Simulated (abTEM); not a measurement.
# YAl₃: tilting the beam through the 001 reflection

YAl₃ (space group Pm3̄m, No. 221), with a = 4.262 Å. A beam of 200 keV electrons is tilted in steps through the Bragg condition of 001 (1.0 on the axis, a tilt of 2.94 mrad), in a multislice simulation (abTEM) with the atoms at rest. It is also turned 55 mrad off the zone axis [110], so that at the Bragg condition 87 % or more of the intensity stays in the row of reflections through the direct beam and 001.

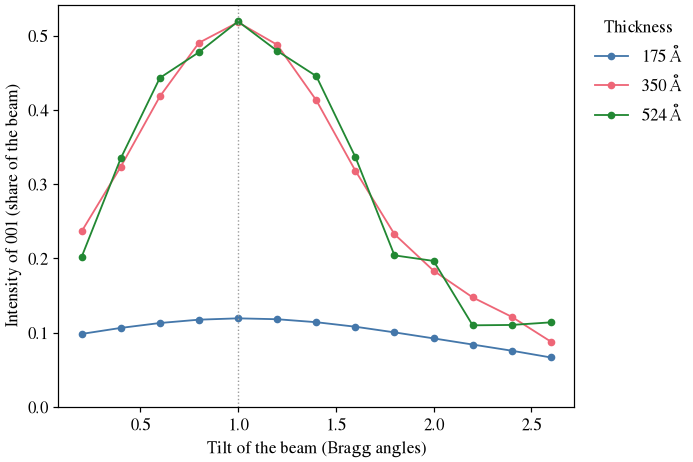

Behind 175 Å the curve is a single broad hump of 12 %. Behind 524 Å the highest value shown is 52 %, at the Bragg condition. Whether YAl₃ takes this structure at room conditions isn't tested here.

Cost of the run (abTEM, rocking curves, YAl3): 52 s of wall time on 1 thread of Arm Neoverse N1, shared host.
